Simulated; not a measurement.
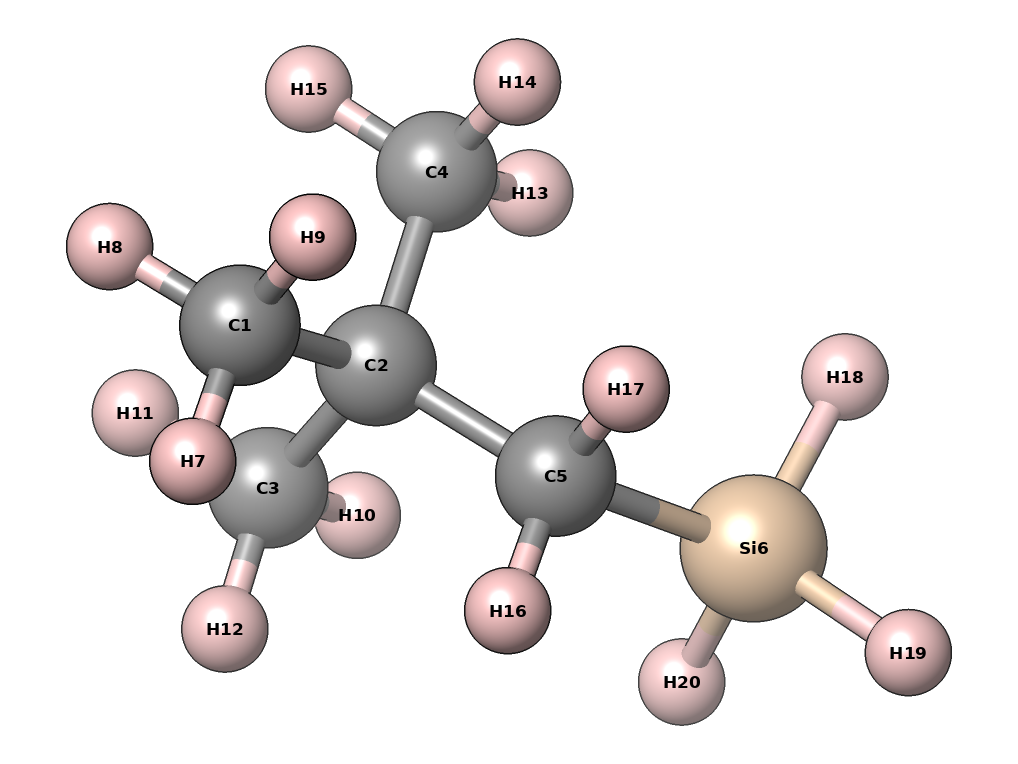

The picture comes from a calculation with the program.

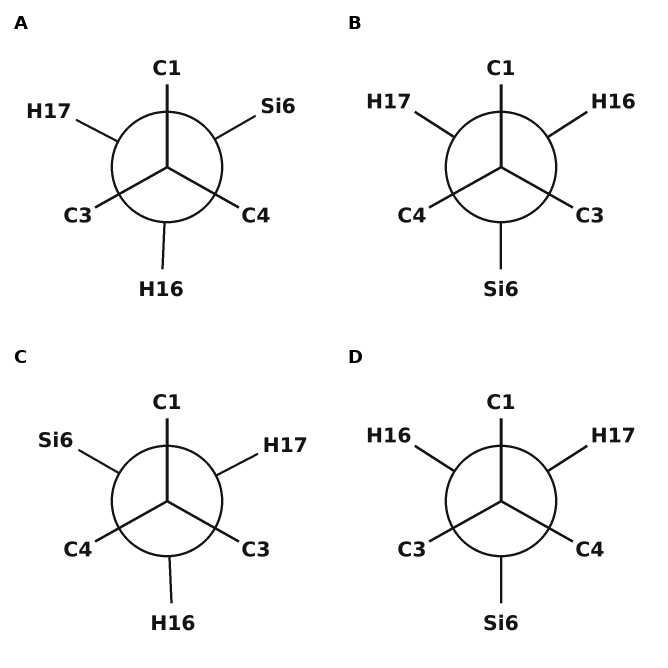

Depth is shown by fading: the farther an atom, the more it takes the colour of the background. Bonds that would overlap in a projection are set slightly apart. The species has charge +1 and is a spin doublet. Geometry: the geometry of the neutral molecule.

### Which Newman projection shows the view along C2–C5, with C2 in front?

B. The torsion angle C1–C2–C5–Si6 is 180°, antiperiplanar (anti).

Cost: the PBE-D4/def2-TZVPP run behind this (20 atoms in its input) took 22 s of wall time on one NVIDIA H100 GPU, with 2 threads of AMD EPYC 7R13. The host and GPU were shared, so the time is rough. The program was a development build.
